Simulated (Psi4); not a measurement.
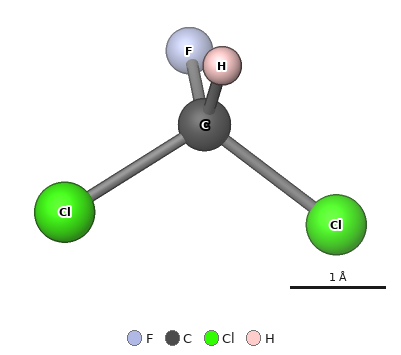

Figure 1. The structure (ball-and-stick view, seen at a tilt).

# Run report: CHCl$_{2}$F, single-point calculation

System: CHCl$_{2}$F, SMILES FC(Cl)Cl.
Method: B3LYP/def2-SVPD, RKS (Psi4 1.11).

The geometry comes from this level: PBE0-D4/def2-TZVP.

## Output
```
Psi4 1.11 release

   => Loading Basis Set <=

    Name: DEF2-SVPD
    Role: ORBITAL
    Keyword: BASIS

         ---------------------------------------------------------
                                   SCF
                              RKS Reference
                        1 Threads,   1525 MiB Core
         ---------------------------------------------------------

  ==> Geometry <==

    Molecular point group: c1
    Full point group: C1

    Geometry (in Angstrom), charge = 0, multiplicity = 1:

       Center              X                  Y                   Z               Mass
    ------------   -----------------  -----------------  -----------------  -----------------
         F           -0.600656251474     0.569513487678     1.356892268144    18.998403162730
         C           -0.003656251474     0.536413487678     0.157192268144    12.000000000000
         CL           1.449843748526    -0.449786512322     0.253392268144    34.968852682000
         CL          -1.130456251474    -0.088186512322    -1.040607731856    34.968852682000
         H            0.284543748526     1.543413487678    -0.136007731856     1.007825032230

  Running in c1 symmetry.

  Rotational constants: A =      0.23438  B =      0.11019  C =      0.07845 [cm^-1]
  Rotational constants: A =   7026.46360  B =   3303.41304  C =   2351.86447 [MHz]
  Nuclear repulsion =  211.954260524294256

  Charge       = 0
  Multiplicity = 1
  Electrons    = 50
  Nalpha       = 25
  Nbeta        = 25

  ==> Algorithm <==

  SCF Algorithm Type is DF.
  DIIS enabled.
  MOM disabled.
  Fractional occupation disabled.
  Guess Type is MODHUCKEL.
  Energy threshold   = 1.00e-06
  Density threshold  = 1.00e-06
  Integral threshold = 1.00e-12

  ==> Primary Basis <==

  Basis Set: DEF2-SVPD
    Blend: DEF2-SVPD
    Number of shells: 43
    Number of basis functions: 105
    Number of Cartesian functions: 113
    Spherical Harmonics?: true
    Max angular momentum: 2

  ==> DFT Potential <==

   => LibXC <=

    Version 7.1.2

   => Composite Functional: B3LYP <=

    B3LYP Hyb-GGA Exchange-Correlation Functional

    Deriv               =              1
    GGA                 =           TRUE
    Meta                =          FALSE

    Exchange Hybrid     =           TRUE
    MP2 Hybrid          =          FALSE

   => Exchange Functionals <=

    0.0800   Slater exchange
    0.7200         Becke 88

   => Exact (HF) Exchange <=

    0.2000               HF

   => Correlation Functionals <=

    0.1900   Vosko, Wilk & Nusair (VWN5_RPA)
    0.8100   Lee, Yang & Parr

   => LibXC Density Thresholds  <==

    XC_HYB_GGA_XC_B3LYP:  1.00E-15

   => Molecular Quadrature <=

    Radial Scheme          =       TREUTLER
    Pruning Scheme         =           NONE
    Nuclear Scheme         =       TREUTLER

    Blocking Scheme        =         OCTREE
    BS radius alpha        =              1
    Pruning alpha          =              1
    Radial Points          =             75
    Spherical Points       =            302
    Total Points           =         108973
    Total Blocks           =            892
    Max Points             =            256
    Max Functions          =            103
    Weights Tolerance      =       1.00E-15

   => Loading Basis Set <=

    Name: (DEF2-SVPD AUX)
    Role: JKFIT
    Keyword: DF_BASIS_SCF

  ==> Integral Setup <==

  DFHelper Memory: AOs need 0.038 GiB; user supplied 0.831 GiB.
  SCF_SUBTYPE=INCORE selected. In-core MEM_DF algorithm will be used.
  Using in-core AOs.

  ==> MemDFJK: Density-Fitted J/K Matrices <==

    J tasked:                   Yes
    K tasked:                   Yes
    wK tasked:                   No
    Memory [MiB]:               850
    Algorithm:                 Core
    Schwarz Cutoff:           1E-12
    Mask sparsity (%):       0.8707
    Fitting Condition:        1E-10

   => Auxiliary Basis Set <=

  Basis Set: (DEF2-SVPD AUX)
    Blend: DEF2-UNIVERSAL-JKFIT
    Number of shells: 132
    Number of basis functions: 426
    Number of Cartesian functions: 512
    Spherical Harmonics?: true
    Max angular momentum: 4

  Cached 100.0% of DFT collocation blocks in 0.287 [GiB].

  Minimum eigenvalue in the overlap matrix is 5.5977416393E-04.
  Reciprocal condition number of the overlap matrix is 7.1332241646E-05.
    Using symmetric orthogonalization.

  ==> Pre-Iterations <==

   -------------------------------------------------------
    Irrep   Nso     Nmo     Nalpha   Nbeta   Ndocc  Nsocc
   -------------------------------------------------------
     A        105     105      25      25      25       0
   -------------------------------------------------------
    Total     105     105      25      25      25       0
   -------------------------------------------------------

  ==> Iterations <==

                           Total Energy        Delta E     RMS |[F,P]|

   @DF-RKS iter   1: -1057.60131632959701   -1.05760e+03   1.67621e-02 DIIS/ADIIS
   @DF-RKS iter   2: -1056.42945611766731    1.17186e+00   2.14870e-02 DIIS/ADIIS
   @DF-RKS iter   3: -1058.52234831012515   -2.09289e+00   3.68611e-03 DIIS/ADIIS
   @DF-RKS iter   4: -1058.58535514389996   -6.30068e-02   1.19932e-03 DIIS/ADIIS
   @DF-RKS iter   5: -1058.59159382588018   -6.23868e-03   2.33888e-04 DIIS/ADIIS
   @DF-RKS iter   6: -1058.59182894705395   -2.35121e-04   9.99290e-05 DIIS
   @DF-RKS iter   7: -1058.59186807357605   -3.91265e-05   1.43670e-05 DIIS
   @DF-RKS iter   8: -1058.59186912105838   -1.04748e-06   3.04971e-06 DIIS
   @DF-RKS iter   9: -1058.59186917143120   -5.03728e-08   6.30162e-07 DIIS
  Energy and wave function converged.

  ==> Post-Iterations <==

   Electrons on quadrature grid:
      Ntotal   =   49.9999899696 ; deviation = -1.003e-05

    Orbital Energies [Eh]
    ---------------------

    Doubly Occupied:

       1A   -101.547677     2A   -101.547620     3A    -24.748591
       4A    -10.399171     5A     -9.499161     6A     -9.499120
       7A     -7.268566     8A     -7.268550     9A     -7.258204
      10A     -7.258200    11A     -7.258024    12A     -7.258005
      13A     -1.262939    14A     -0.924980    15A     -0.859052
      16A     -0.686521    17A     -0.584536    18A     -0.545323
      19A     -0.539318    20A     -0.430428    21A     -0.425906
      22A     -0.368313    23A     -0.346367    24A     -0.343412
      25A     -0.330566

    Virtual:

      26A     -0.029684    27A      0.005832    28A      0.015193
      29A      0.047711    30A      0.052313    31A      0.058394
      32A      0.073771    33A      0.094516    34A      0.100317
      35A      0.105231    36A      0.112861    37A      0.133202
      38A      0.145173    39A      0.153849    40A      0.190987
      41A      0.207388    42A      0.219630    43A      0.222283
      44A      0.228182    45A      0.263728    46A      0.271634
      47A      0.297032    48A      0.302278    49A      0.321825
      50A      0.324169    51A      0.342883    52A      0.358282
      53A      0.379519    54A      0.386889    55A      0.389807
      56A      0.416313    57A      0.447533    58A      0.467596
      59A      0.478056    60A      0.510366    61A      0.647855
      62A      0.671835    63A      0.679037    64A      0.704645
      65A      0.757482    66A      0.757840    67A      0.799408
      68A      0.807076    69A      0.832428    70A      0.874855
      71A      0.893362    72A      0.922121    73A      0.947843
      74A      0.949280    75A      0.954945    76A      0.968393
      77A      0.968712    78A      1.002842    79A      1.015338
      80A      1.049286    81A      1.149867    82A      1.169252
      83A      1.187281    84A      1.248033    85A      1.262352
      86A      1.442135    87A      1.498512    88A      1.534149
      89A      1.539015    90A      1.568497    91A      1.728907
      92A      1.837427    93A      1.961056    94A      1.966672
      95A      2.163410    96A      2.180976    97A      2.234581
      98A      2.245039    99A      2.289400   100A      2.883736
     101A      3.330664   102A      3.341579   103A      3.418199
     104A      3.434586   105A      3.870628

    Final Occupation by Irrep:
              A
    DOCC [    25 ]
    NA   [    25 ]
    NB   [    25 ]

  @DF-RKS Final Energy: -1058.59186917143120

   => Energetics <=

    Nuclear Repulsion Energy =            211.9542605242942557
    One-Electron Energy =               -1882.4452163076687157
    Two-Electron Energy =                 670.5020788484864624
    DFT Exchange-Correlation Energy =     -58.6029922365432796
    Empirical Dispersion Energy =           0.0000000000000000
    VV10 Nonlocal Energy =                  0.0000000000000000
    Total Energy =                      -1058.5918691714311990

Computation Completed

Properties will be evaluated at   0.000000,   0.000000,   0.000000 [a0]

Properties computed using the SCF density matrix

 Multipole Moments:

 ------------------------------------------------------------------------------------
     Multipole            Electronic (a.u.)      Nuclear  (a.u.)        Total (a.u.)
 ------------------------------------------------------------------------------------

 L = 1.  Multiply by 2.5417464519 to convert [e a0] to [Debye]
 Dipole X            :         -0.3777940            0.5410048            0.1632108
 Dipole Y            :         -0.9779626            1.4021284            0.4241658
 Dipole Z            :          0.4799735           -0.6868901           -0.2069166
 Magnitude           :                                                    0.4993684

 ------------------------------------------------------------------------------------

	total time  =          3 seconds =       0.05 minutes

    Psi4 run time: 0:00:03.26
```

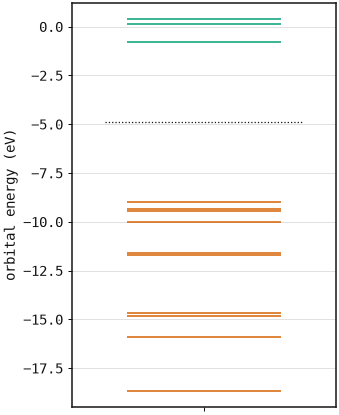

Figure 2. Orbital energies near the frontier; the dotted line parts filled from empty levels, and levels within 0.02 eV of each other stand side by side. Highest filled −9.00 eV, lowest empty −0.81 eV, 8.19 eV apart.

This output came from the following input.

## Input file (input.in)
```
memory 1600 mb

molecule {
  F     -0.590600     0.132500     1.230400
  C      0.006400     0.099400     0.030700
  Cl     1.459900    -0.886800     0.126900
  Cl    -1.120400    -0.525200    -1.167100
  H      0.294600     1.106400    -0.262500
  symmetry c1
}

set {
  basis     def2-SVPD
  reference rks
  scf_type  df
  guess     modhuckel
}

energy("b3lyp")
```

Launch command:
```bash
psi4 -n 1 input.in input.out
```

## Key numbers

- outcome: converged
- total energy: −1058.591869 hartree
- basis functions: 105
- HOMO: −9.00 eV
- LUMO: −0.81 eV
- dipole moment: 1.27 D
- hardware: 1 thread of Intel Xeon (Sapphire Rapids), 16 GiB of memory available, shared host
- wall time: 4.2 s
- peak memory: 0.53 GiB
